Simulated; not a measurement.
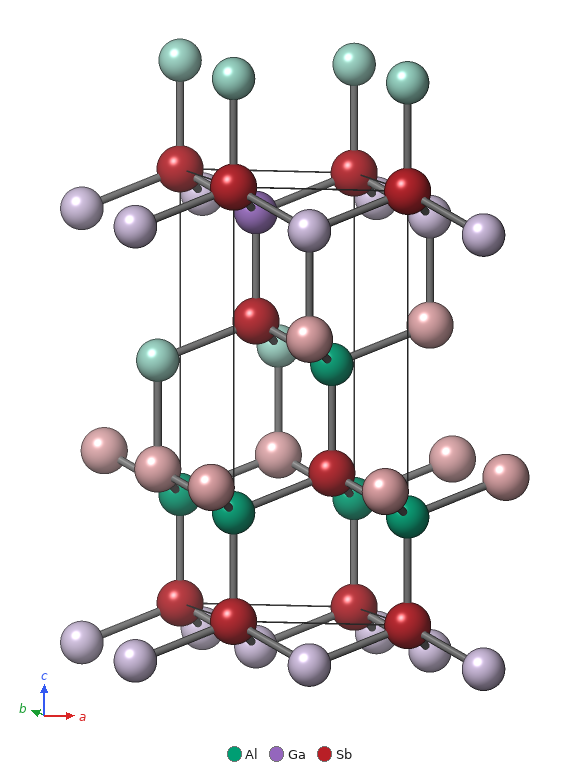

Structure drawing (ball-and-stick), viewed slightly off an axis. The conventional unit cell is drawn as a box. Outside the box, the atoms bonded to those within are drawn, in fainter colours.

Al2GaSb3, space group P3m1 (No. 156), a = 4.400 Å, b = 4.400 Å, c = 10.775 Å, α = 90.00°, β = 90.00°, γ = 120.00°. Starting structure: a structure type filled with these elements by a generator (whether the compound takes this form wasn't checked). Earlier steps of the study, as a rule a relaxation of our own, may have changed the cell and positions, so they can lie some per cent off the listed ones. It was the input of a calculation with the program.

This one geometry was computed with an electronic-structure code (DFT, plane waves, PAW) at three levels of theory: PBE, PBEsol and PBE with spin-orbit coupling.

Which level gives the highest pressure at this volume, and what does that say about its equilibrium volume?

Highest: PBE (0.0 GPa) and PBE with spin-orbit coupling (0.0 GPa), which points to the largest equilibrium volume. Lowest, with the smallest volume: PBEsol (-1.9 GPa). Levels within 0.5 GPa of each other can't be told apart.

How does the band gap change with the level of theory?

PBE with spin-orbit coupling: a gap of 0.19 eV, direct; PBEsol: a gap of 0.33 eV, direct; PBE: a gap of 0.39 eV, direct.

Collect the results in a table.

| level | cutoff (eV) | k-mesh of the run's cell | gap (eV) | pressure (GPa) |
| --- | --- | --- | --- | --- |
| PBE | 420 | 12×12×4 | 0.39 | 0.0 |
| PBEsol | 420 | 12×12×4 | 0.33 | -1.9 |
| PBE with spin-orbit coupling | 420 | 12×12×4 | 0.19 | 0.0 |

Gaps are taken on the k-mesh, the band path or extra points of each run.

Wall-clock times with 6 atoms in the input: PBEsol single point, 79 s; PBE single point, 81 s; PBE single point with spin-orbit coupling, 2.8 min. They ran on 4 threads of Arm Neoverse V2. Launch command: `dft run input.yaml --threads 4 --pin off --max-ram 8192MiB --backend cpu --events-out ev --progress --plain --runs-dir out`. Each time covers all that its run computed. The hosts were shared with other jobs. The program was a development build.
